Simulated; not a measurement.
# Run report: Eu, single-point calculation

- system: Eu (Im-3m, 1 atom in the cell)
- method: DFT PBE+U, scalar-relativistic, plane waves, PAW, Ueff = 6 eV on Eu f, spin-polarised

It belongs to a series of runs on one base structure; here: coarse mesh, to find the state of the open shells. Figures and captions count atoms from 1; the log counts them from 0 in places.

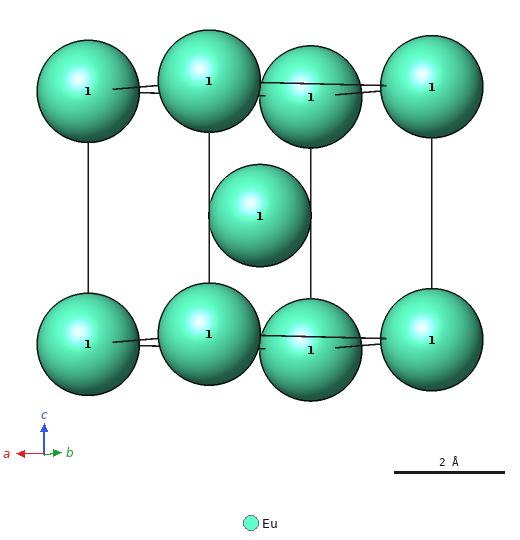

**Figure 1.** The structure (spheres-only view of the cell 2 times as large as that of the calculation, set on its symmetry axes, seen at an oblique angle; atoms are numbered from 1 in the order of the input). An atom can appear more than once, as a periodic image.

**Input file**
```yaml
crystal:
  lattice:
    - [-2.305000149, 2.305000149, 2.305000149]
    - [2.305000149, -2.305000149, 2.305000149]
    - [2.305000149, 2.305000149, -2.305000149]
  atoms:
    - { symbol: Eu, position: [0.0, 0.0, 0.0], spin: 7.0 }
basis:
  ecutwfc: 420
  ecutrho_ratio: 4
kpoints:
  mp_grid: { grid: [4, 4, 4] }
hamiltonian:
  xc: pbe
  hubbard: { sites: [{ species: Eu, l: f, u_eff: 6.0 }] }
scf:
  occupations: { method: gaussian, width: 0.05 }
output:
  forces: true
  stress: true
  eigenvalues: true
  populations: true
  hubbard: { sites: [{ species: Eu, l: f }] }
magnetization:
  spin_polarized: true
```

Run as:
```bash
dft run input.yaml --threads 4 --pin off --max-ram 9216MiB --backend cpu --events-out ev --progress --plain --runs-dir out
```

**The program's output**
```
Eu: projections on atomic orbitals take those of the free atom [Kr 4d10] 4f7 5s2 5p6 5d0 6s2, of charge +0.00 (hamiltonian.pseudopotentials.projection_atoms); the dataset's partial waves leave at most 1.0e-3 of an orbital's norm unspanned inside its sphere
Engine: dft, aarch64-unknown-linux-gnu
Pseudopotentials: kind: paw
Pseudopotential: Eu, paw, valence charge 17, recommended cutoff 420 eV (normal), Eu.paw
Functional definition: PBE
  parameter kappa = 0.804
  parameter beta = 0.06672455060314922
  exchange = pbe_x(kappa = kappa, mu = beta*pi^2/3)
  correlation = pbe_c(beta = beta)
Crystal: 1 atoms, lattice volume = 48.986 Å³
Basis set: ecut = 420 eV, 959 PW (Γ), exchange–correlation on 54×54×54 points (8 copies of the dense FFT grid, shifted against one another)
Bands: 18, of which v1, the nominal top of the filled ones, is band 9 counted from 1 (8 counted from 0)
Symmetry: 48 space group operations
Space group: Im-3m (ITA 229), of the structure as read, at distance tolerance 3.7e-5 Å
Magnetic group: BNS 229.140 (UNI 1642), of the structure as read, at distance tolerance 3.7e-5 Å
k-points: 8 of 64
Non-local potential: Eu, projectors of the file, l = 0: 3, l = 1: 2, l = 2: 2, l = 3: 3
PAW form: soft (Blöchl's): semilocal exchange-correlation on the pseudo side does not see the compensation charge
PAW one-centre angular grid: Eu, 590 points (default); XC on 64 Gauss nodes
Initial density: superposition of atomic densities (chi_scale 0.1, normalization cell)
Initial wavefunctions: pseudopotential atomic-orbital guess
Functional: x = pbe(κ = 0.804, μ = 0.2195149727645171), c = pbe(β = 0.06672455060314922)
SCF iter   1: F=—  HF=-8764.425609 eV  |F-HF|=—  |Δ(HF+E_count)|=         —  Δρ=6.26e-2 (↑6.26e-2 ↓3.11e-2)  dr2=1.82e0  dr2_m=5.66e-1  M=7.153 μB ∫|m|=7.153 μB  β_m=0.30  ethr=3.10e-3  ⟨swp⟩=5.1  Hψ=1269  notcnv=0  defer=1
preconditioner: auto → none  [insulator: Δε(μ)=0.189 eV  Ē_g=9.017 eV  σ=0.050 eV  W_gap=0.90  n_scr=12 (ndim 8)  ℏωp=15.9 eV  f_vac=0.000  D(μ)=0.97/eV (n_scr^D=0)  ε∞_Penn≈4.1]
SCF iter   2: F=—  HF=-8764.997146 eV  |F-HF|=—  |Δ(HF+E_count)|=   5.72e-1  Δρ=2.87e-2 (↑2.87e-2 ↓1.81e-2)  dr2=1.45e-1  dr2_m=1.97e-1  M=7.225 μB ∫|m|=7.225 μB  β_m=0.36  ethr=3.10e-3  ⟨swp⟩=3.2  Hψ=815  notcnv=0
SCF iter   3: F=—  HF=-8765.729267 eV  |F-HF|=—  |Δ(HF+E_count)|=   7.32e-1  Δρ=1.61e-2 (↑1.61e-2 ↓9.48e-3)  dr2=2.72e-2  dr2_m=6.22e-2  M=7.343 μB ∫|m|=7.343 μB  β_m=0.62  ethr=8.55e-4  ⟨swp⟩=3.2  Hψ=650  notcnv=0
SCF iter   4: F=—  HF=-8766.307197 eV  |F-HF|=—  |Δ(HF+E_count)|=   5.78e-1  Δρ=6.76e-3 (↑6.76e-3 ↓1.07e-3)  dr2=1.49e-2  dr2_m=6.32e-3  M=7.419 μB ∫|m|=7.419 μB  β_m=0.81  ethr=1.60e-4  ⟨swp⟩=2.6  Hψ=650  notcnv=0
SCF iter   5: F=—  HF=-8766.320871 eV  |F-HF|=—  |Δ(HF+E_count)|=   1.37e-2  Δρ=2.83e-3 (↑2.83e-3 ↓5.12e-4)  dr2=4.24e-3  dr2_m=8.39e-4  M=7.388 μB ∫|m|=7.388 μB  β_m=0.72  ethr=8.76e-5  ⟨swp⟩=3.2  Hψ=692  notcnv=0
SCF iter   6: F=—  HF=-8766.321000 eV  |F-HF|=—  |Δ(HF+E_count)|=   1.29e-4  Δρ=9.20e-4 (↑9.20e-4 ↓1.81e-4)  dr2=3.89e-4  dr2_m=9.93e-5  M=7.397 μB ∫|m|=7.397 μB  β_m=0.86  ethr=2.49e-5  ⟨swp⟩=2.6  Hψ=592  notcnv=0
SCF iter   7: F=—  HF=-8766.321107 eV  |F-HF|=—  |Δ(HF+E_count)|=   1.07e-4  Δρ=1.25e-4 (↑1.25e-4 ↓6.23e-5)  dr2=4.66e-6  dr2_m=3.20e-6  M=7.403 μB ∫|m|=7.403 μB  β_m=0.93  ethr=2.29e-6  ⟨swp⟩=2.3  Hψ=530  notcnv=0
Initial density: handed on by an earlier stage of this run
iter 1 solved again at ethr=3.15e-8 eV; its pass at ethr=5.88e-6 eV (dr2=5.36e-6 eV) is discarded
SCF iter   1: F=—  HF=-8766.321108 eV  |F-HF|=—  |Δ(HF+E_count)|=         —  Δρ=1.43e-4 (↑1.43e-4 ↓6.23e-5)  dr2=6.69e-6  dr2_m=3.76e-6  M=7.403 μB ∫|m|=7.403 μB  ethr=3.15e-8  ⟨swp⟩=2.2  Hψ=2153  notcnv=0
iteration 1: the SCF starts in the orbital order of the open f shells that the search before it chose, by its bands or by converging an SCF in each of two, with that order's moments; no other order was found more than 0.2 meV higher (one found slightly lower counts as degenerate)
preconditioner: auto → none  [insulator: Δε(μ)=0.089 eV  Ē_g=14.302 eV  σ=0.050 eV  W_gap=0.67  n_scr=12 (ndim 8)  ℏωp=20.5 eV  f_vac=0.000  D(μ)=1.16/eV (n_scr^D=12)  ε∞_Penn≈3.1]
SCF iter   2: F=—  HF=-8766.321128 eV  |F-HF|=—  |Δ(HF+E_count)|=   2.03e-5  Δρ=1.81e-4 (↑1.81e-4 ↓4.59e-5)  dr2=2.08e-5  dr2_m=2.64e-6  M=7.405 μB ∫|m|=7.405 μB  β_m=0.30  ethr=3.15e-8  ⟨swp⟩=2.1  Hψ=489  notcnv=0
SCF iter   3: F=—  HF=-8766.321119 eV  |F-HF|=—  |Δ(HF+E_count)|=   9.34e-6  Δρ=1.75e-5 (↑1.55e-5 ↓1.75e-5)  dr2=1.13e-7  dr2_m=9.49e-8  M=7.405 μB ∫|m|=7.405 μB  β_m=0.31  ethr=3.15e-8  ⟨swp⟩=2.0  Hψ=426  notcnv=0
SCF iter   4: F=-8766.321119 eV  HF=-8766.321119 eV  |F-HF|=4.10e-7  |Δ(HF+E_count)|=   3.48e-7  Δρ=1.30e-5 (↑1.27e-5 ↓1.30e-5)  dr2=1.84e-8  dr2_m=6.62e-8  M=7.405 μB ∫|m|=7.405 μB  ethr=5.88e-10  ⟨swp⟩=5.8  Hψ=1271  notcnv=0
SCF 1 converged in 4 iterations: F = -8766.321119 eV  dr2 = 1.84e-8
  greatest PAW one-centre occupation: 1.001 electrons in one spin orbital (limit 2), on the Eu atom at site 0 (counted from 0), in its partial waves of l = 0
SCF converged after 11 iterations (7 of them in the search for the orbital order of the open f shells)
Magnetization: 7.4048 μB (12.2024 up, 4.7976 down)
Absolute magnetization: 7.4048 μB (∫|ρ↑−ρ↓|, with the PAW one-centre terms)
Spin contamination: 0.0044 ħ² per cell (⟨S²⟩ above its minimum at these occupations)
Per-site moments (μB) at R_I (Å): [(7.156300936399009, 1.6468556649277561)]
Free energy (F): -8766.321119 eV
Harris-Foulkes:  -8766.321119 eV  (|F-HF|=4.10e-7)
Internal energy: -8766.319688 eV  (E = F + TS)
E sigma→0 (E₀):  -8766.320403 eV
Entropy (-TS):   -0.001432 eV (-1.432 meV/atom)
Fermi energy:    7.676391 eV
--- Per-component energies (eV) ---
  E_band       = -86.402797
  E_kinetic    = 346.325161
  E_local      = -2305.489953  (includes V_loc(G=0)·N_el)
  E_nonlocal   = 483.358689
  E_hartree    = 919.520034
  E_xc         = -174.184966
  E_vxc        = -198.879951  (∫ρ·V_xc dr)
  E_hubbard    = 0.048184  (on-site DFT+U / exact-exchange correction)
  E_vhub       = -20.861095  (the Hubbard potential's part of the band-sum identity)
  E_paw        = -6393.308976  (= ΣΔE_a)
  E_vpaw       = -229.897286  (= ΣTr[D̂ρ^β])
  E_aug_tail   = -0.000000  (compensation charges beyond the density's cutoff)
  E_ewald      = -1642.587861
  E_smearing   = -0.001432  (= −TS)
  E_closure    = 0.000000  (closes the sum)
  Σ components = -8766.321119   (vs F -8766.321119, Δ=0.00e0)
--- Forces (eV/Å), atoms counted from 1 ---
  atom   1  Eu     0.00000000    -0.00000000    -0.00000000
  max |Σ_I F_I| component: 2.26e-29 eV/Å
--- Stress (GPa, compression-positive) ---
       -0.164906      -0.000000      -0.000000
       -0.000000      -0.164906       0.000000
       -0.000000       0.000000      -0.164906
  P = ⅓ Tr σ = -0.1649 GPa (-1.649 kbar)
--- Band table (eV; the first three rows and the last of 16) ---
  k-point 0 ↑: bands = ["-33.7401", "-12.4495", "-12.4495", "-12.4495", "3.5030", "4.6692", "4.6692", "4.6692", "4.8140", "4.8140", "4.8140", "4.8638", "9.4620", "9.4620", "9.4620", "10.8925", "10.8925", "16.4093"]
  k-point 1 ↑: bands = ["-33.7312", "-12.5907", "-12.4961", "-12.4498", "4.6260", "4.6828", "4.7179", "4.7295", "4.7758", "4.7768", "4.7983", "4.8332", "8.6923", "8.7810", "10.6643", "10.6840", "11.0205", "16.1540"]
  k-point 2 ↑: bands = ["-33.7222", "-12.7269", "-12.5428", "-12.4503", "4.6663", "4.6991", "4.7199", "4.7945", "4.7961", "4.8101", "4.8324", "6.1143", "8.0823", "8.2373", "10.7683", "11.4289", "12.8682", "13.7740"]
  k-point 7 ↓: bands = ["-30.5145", "-10.2732", "-10.2732", "-10.2732", "7.6099", "7.6099", "12.4907", "12.4907", "12.4907", "13.6761", "13.6761", "13.6761", "15.1811", "15.6064", "15.6064", "15.6064", "15.6206", "15.6463"]
Occupation matrices written to [file]
--- Löwdin populations: 1 site ---
  site symbol       q [e]    m [muB]
     0     Eu     16.9593     7.3922
  spilling = 0.002397 (of n_electrons = 17.000000)
--- Occupation matrices: 1 shell (run DFT+U table (all-electron-ortho-atomic); ε = 1.40e-2) ---
  Eu0 f_4F: site group Oh (m-3m)
  Eu0 f_4F up     Tr n = 6.9848  λ = 0.997 0.997 0.997 0.998 0.998 0.998 0.998  [7× z3 0.14 (T1u 0.43) T1u(0.43)]
  Eu0 f_4F dn     Tr n = 0.0009  λ = 0.000 0.000 0.000 0.000 0.000 0.000 0.000  [7× z3 0.14 (T1u 0.43) T1u(0.43)]
  Tr n, λ and their labels are of the run-group-symmetrised matrices; stabiliser: 48 of 96 elements of G0×{1,Θ} (closed), max defect 4.0e-15 at τ = 3.0e-3
```

**File populations.tsv**
```
# site	symbol	l	j	q_up	q_dn
# orbitals = lowdin
# n_electrons = 17.000000
# spilling = 0.002397
# projection_atom_Eu: [Kr 4d10] 4f7 5s2 5p6 5d0 6s2
0	Eu	0_5S	-	0.974492	0.976943
0	Eu	0_6S	-	0.425686	0.411198
0	Eu	1_5P	-	2.986955	2.974382
0	Eu	2_5D	-	0.801398	0.419879
0	Eu	3_4F	-	6.987222	0.001104
```

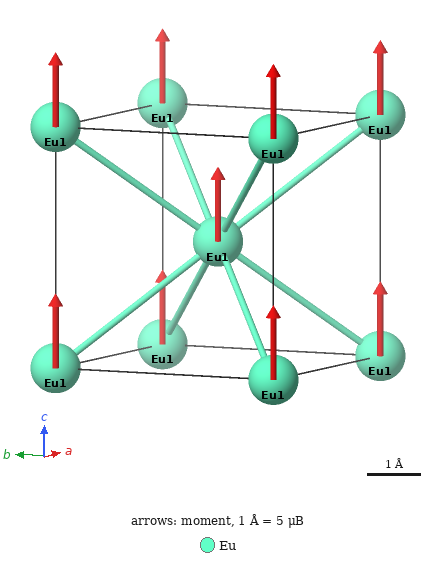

**Figure 2.** Magnetic moments of the sites as red arrows (ball-and-stick view of the cell 2 times as large as that of the calculation, set on its symmetry axes, seen at an oblique angle; atoms are numbered from 1 in the order of the input); small moments hardly show. The run is collinear, so the axis drawn is arbitrary. Site moments: Eu1 (7.16 μB). They are counted near the atoms and needn't add up to the moment of the cell.

**Results in brief**

| quantity | value |
| --- | --- |
| outcome | converged |
| space group (tolerance 0.01 Å) | Im-3m (229) |
| electrons treated | 17 |
| free energy | −8766.3211 eV |
| Fermi energy | 7.676 eV |
| gap on the k-point mesh | none (metallic) |
| net moment of the cell | 7.40 μB |
| integrated absolute moment | 7.40 μB |
| pressure | −0.16 GPa |
| largest force (length of the vector) | under 0.001 eV/Å |
| hardware | 4 threads of Arm Neoverse V1, 24 GiB of memory available, shared host |
| wall time | 1.7 s (CPU time 4.9 s) |
| peak memory | 0.33 GiB |

**Remarks**

Warnings of the run: the state was not tested for a lower one. DFT+U on an f shell has many self-consistent states, and spin–orbit coupling is left out here.
